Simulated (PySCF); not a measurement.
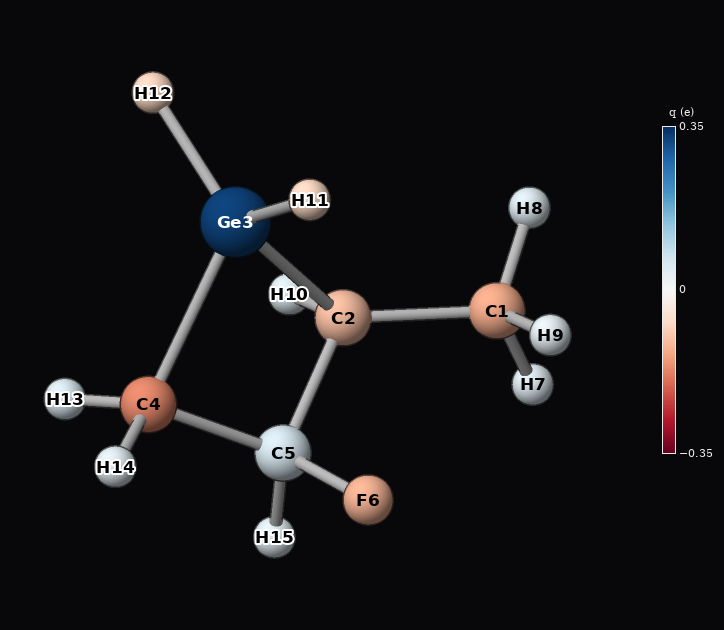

Atoms are coloured by their Hirshfeld charges. The computed structure is the end point of a PBE0-D3(BJ)/def2-SVP optimisation. No frequency run is at hand to confirm it as a minimum. Properties computed with PBE0/pcSseg-1 in chloroform (IEF-PCM) (PySCF 2.14.0).

List the Hirshfeld charges.

```csv
atom,value (e)
C1,−0.13
C2,−0.11
Ge3,0.33
C4,−0.17
C5,0.05
F6,−0.12
H7,0.04
H8,0.04
H9,0.03
H10,0.04
H11,−0.07
H12,−0.07
H13,0.05
H14,0.04
H15,0.04
```

Time and hardware: the PBE0/pcSseg-1 NMR shielding run behind this (15 atoms in its input) took 65 s of wall time on one thread (processor not recorded).
